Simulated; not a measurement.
# Calculations on CH7BS

## 1. Relaxation

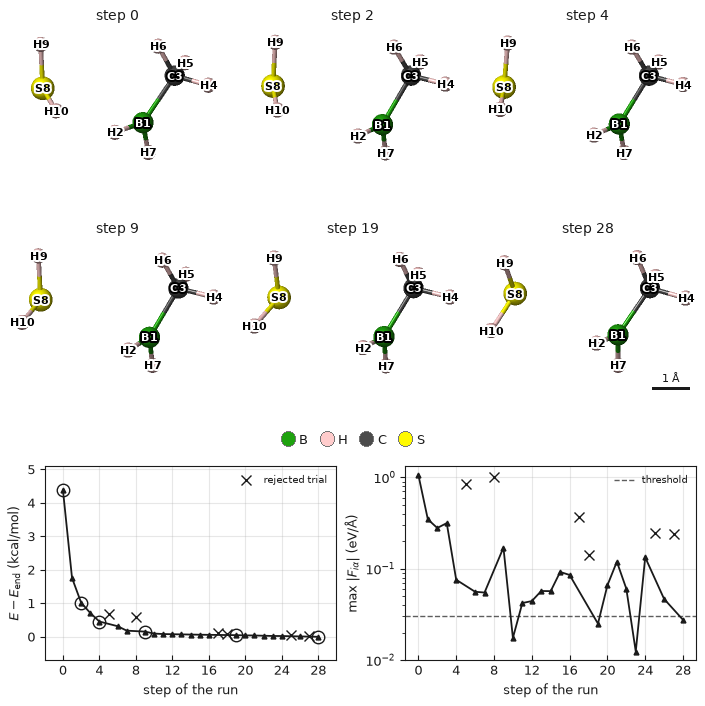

Frames of a relaxation of CH7BS, marked on the history of the run. Style: ball-and-stick. Shown face on.

The run was meant to prepare an end point of a later path (reaction) calculation, from a guessed geometry; whether the relaxed structure still is that end point isn't judged here.

Level of theory: RHF/cc-pVDZ. (no spin polarisation; force threshold 0.03 eV/Å; at most 50 steps)

Question: What happens along the run?

Answer: The atom that moves furthest after the best rigid fit is H10 (1.21 Å). By element the largest moves are H 1.21 Å, S 0.24 Å, B 0.22 Å, C 0.15 Å. Near-neighbour distances that change, for instance: S8–H10 1.369 → 1.340 Å, B1–H2 1.196 → 1.204 Å. Over 22 accepted moves (28 points after the start) the energy falls by 4.39 kcal/mol. The largest force component goes from 1.1 to 0.028 eV/Å. The line search rejected the trial steps at points 5, 8, 17, 18, 25, 27 of the run, counted from 0. The forces were under the threshold at step 10 (counted from 0), but the run went on from there. From step 0 to 2: H10 moves most (0.38 Å), energy −3.38 kcal/mol. From step 2 to 4: H10 moves most (0.34 Å), energy −0.56 kcal/mol. From step 4 to 9: H10 moves most (0.24 Å), energy −0.30 kcal/mol. From step 9 to 19: H10 moves most (0.28 Å), energy −0.11 kcal/mol. From step 19 to 28: H atoms move most (0.30 Å), energy −0.05 kcal/mol.

Limits of the set-up: Hartree-Fock leaves out electron correlation.

## 2. Relaxation

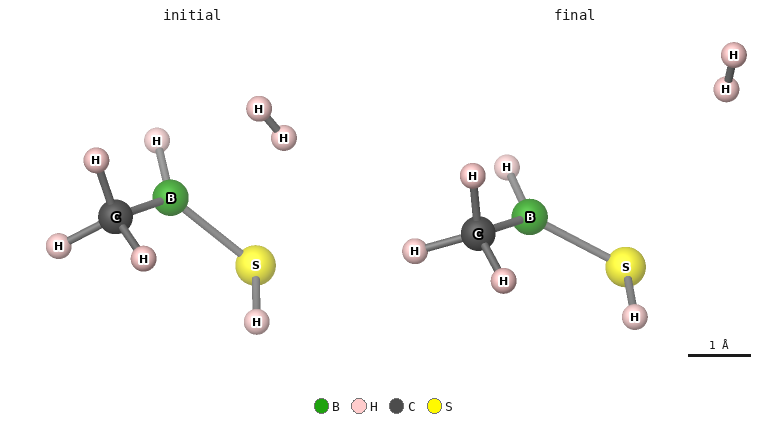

The structure of CH7BS before (left) and after (right) a relaxation, at one scale.

The picture is a ball-and-stick view, seen at a tilt.

The run was meant to prepare an end point of a later path (reaction) calculation, from a guessed geometry; whether the relaxed structure still is that end point isn't judged here.

The calculation used RHF/cc-pVDZ.

Input file:
```yaml
crystal:
  periodic: [false, false, false]
  atoms:
    - { symbol: B, position_ang: [-0.002905, 0.665962, -0.201041] }
    - { symbol: H, position_ang: [0.039203, -0.676052, 1.787531] }
    - { symbol: C, position_ang: [1.392629, 0.112459, -0.665432] }
    - { symbol: H, position_ang: [1.426446, -0.979119, -0.635325] }
    - { symbol: H, position_ang: [1.51454, 0.395838, -1.719051] }
    - { symbol: H, position_ang: [2.24621, 0.510038, -0.113704] }
    - { symbol: H, position_ang: [-1.030692, 0.127965, -0.49141] }
    - { symbol: S, position_ang: [-0.250746, 2.278115, 0.699151] }
    - { symbol: H, position_ang: [1.027957, 2.63152, 0.891165] }
    - { symbol: H, position_ang: [-0.097842, -0.001627, 1.970417] }
basis:
  gaussian: { orbitals: cc-pVDZ }
hamiltonian:
  xc: hf
relax:
  f_tol: 0.03
  max_steps: 50
```

Launched with:
```bash
dft run input.yaml --threads 1 --pin off --max-ram 2048MiB --backend cpu --events-out ev --progress --plain --runs-dir out
```

### Describe what moved and what it gained.

Over 24 accepted moves (27 points after the start) the energy falls by 0.320 eV. The largest force component goes from 1.6 to 0.0059 eV/Å. The line search rejected the trial steps at points 10, 13, 19 of the run, counted from 0. The forces were under the threshold at step 12 (counted from 0), but the run went on from there. H2 moves most after the best rigid fit: 1.77 Å. By element the largest moves are H 1.77 Å, B 0.52 Å, C 0.44 Å, S 0.21 Å. Some distances before and after: B1–S8 1.863 → 1.808 Å, H2–H10 0.712 → 0.748 Å. Bond angles that change, for instance: B1–C3–H4 111.8° → 109.0°, B1–C3–H5 106.9° → 109.5°. Among other motions, groups turn about B1–C3 by about 25°.

Limits of the set-up: the start holds two separate molecules, 2.3 Å apart at their closest, whose relative position is a soft coordinate and is computed without a dispersion correction; Hartree-Fock leaves out electron correlation.

## 3. Path

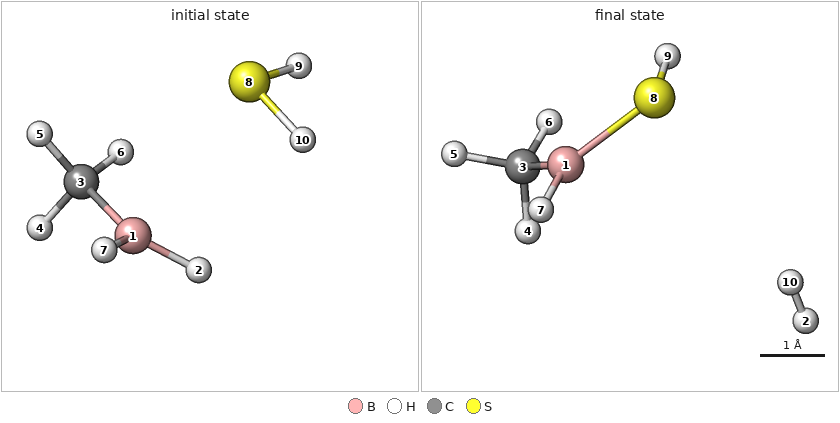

The two relaxed end points of a path for CH7BS, made up at the start of CH₅B and H$_{2}$S. Style: ball-and-stick. Shown from a free direction.

The calculation used RHF/cc-pVDZ.

Run with 7 movable images; climbing image; force threshold 0.03 eV/Å; iteration limit 60.

Start:
```xyz
10

B     0.1557   -0.3920   -0.0837
H     0.2247   -0.8492    1.0279
C     1.4522   -0.1820   -0.9507
H     1.6184   -1.1411   -1.4667
H     1.3471    0.5772   -1.7284
H     2.3524    0.0160   -0.3646
H    -0.9371   -0.2188   -0.5550
S    -0.0642    2.6087    1.3091
H     1.0162    2.5184    2.0960
H    -0.9006    2.1280    2.2384
```

End:
```xyz
10

B     0.2125    0.9379   -0.7019
H    -0.8030   -0.8787    3.4058
C     1.5286    0.1259   -0.9908
H     1.3693   -0.9230   -0.7149
H     1.7291    0.1269   -2.0680
H     2.4175    0.4880   -0.4716
H    -0.8211    0.6481   -1.2350
S     0.0735    2.3463    0.4225
H     1.3416    2.4284    0.8510
H    -0.7833   -0.2348    3.0253
```

What barrier does the band find between them, and by what path?

The highest point, image 3, lies 132.2 kJ/mol above the start and 177.9 kJ/mol above the end; the end is at −45.7 kJ/mol relative to the start. Breaking: B1–H2 (1.20 → 1.31 at the top → 4.60 Å), S8–H10 (1.34 → 1.63 at the top → 3.76 Å). Forming: B1–S8 (3.32 → 2.12 at the top → 1.81 Å), H2–H10 (3.41 → 1.07 at the top → 0.75 Å). The band is converged. At the top, the vibrational analysis gives one imaginary mode (1363i cm⁻¹), as a transition state must have.

Energies of the converged images:

```csv
image,path (Å),E (kJ/mol)
0,0.00,0.0
1,1.00,1.0
2,2.00,18.9
3,3.00,132.2
4,3.87,13.4
5,4.73,-34.9
6,5.59,-43.9
7,6.45,-45.4
8,7.32,-45.7
```

The geometry at the top of the path:

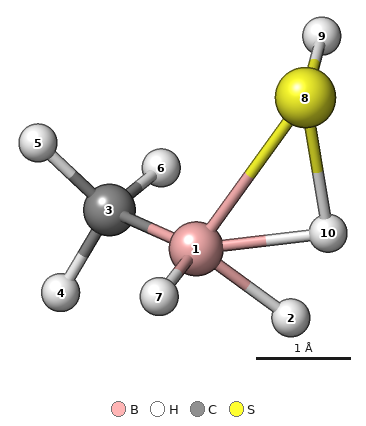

Limits of the set-up: the start holds two separate molecules, 3.3 Å apart at their closest, whose relative position is a soft coordinate and is computed without a dispersion correction; Hartree-Fock leaves out electron correlation.

Cost: 2.1 min on 1 thread of Arm Neoverse V2, with other jobs on the host, peak memory 0.14 GiB.
